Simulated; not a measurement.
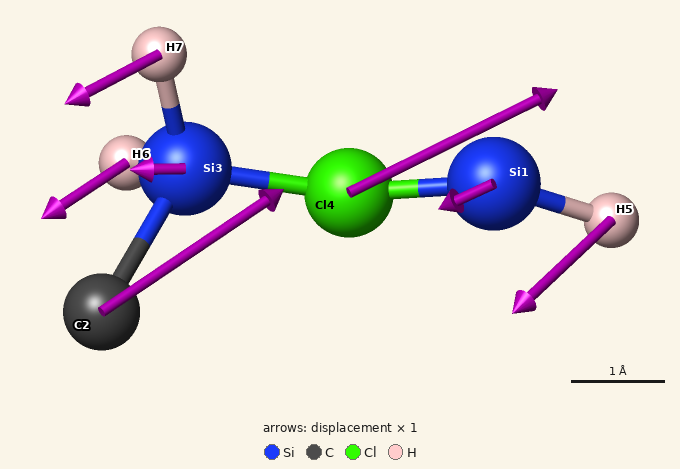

This is a relaxation of CH₃ClSi₂. The starting structure is drawn; purple arrows show the displacements, at their true length. The two geometries are superimposed by the best rigid fit.

Style: ball-and-stick. Shown at a tilt.



Computed with an electronic-structure code, RKS PBE-D4/def2-SVP. (force threshold 0.03 eV/Å; at most 250 steps)

Q: What happened in the run?

A: Cl4 moves most after the best rigid fit: 2.64 Å. By element the largest moves are Cl 2.64 Å, C 2.57 Å, H 1.73 Å, Si 0.72 Å. Among the contacts that change: Si3–Cl4 1.812 → 4.868 Å, Si1–C2 4.539 → 1.686 Å, Si1–Cl4 1.635 → 2.069 Å, C2–Si3 2.062 → 1.695 Å. New bonds form: Si1–C2 (4.54 → 1.69 Å). Bonds break: Si3–Cl4 (1.81 → 4.87 Å). Among the angles between lasting bonds that change: Cl4–Si1–H5 133.6° → 107.9°, C2–Si3–H6 106.9° → 123.8°. Over 37 accepted moves (40 points after the start) the energy falls by 14.818 eV. Largest force component: 17 eV/Å at the start, 0.021 eV/Å at the end. The line search rejected the trial steps at points 16, 37, 38 of the run, counted from 0.

Timing: the run behind this (7 atoms in its input) needed 71 s of wall time on 2 threads of Intel Xeon Platinum 8259CL. Launch command: `dft run in.yaml --threads 2 --pin off --events-out ev --progress --plain --max-ram 4352MiB`. The host was shared with other jobs. The program was a development build.
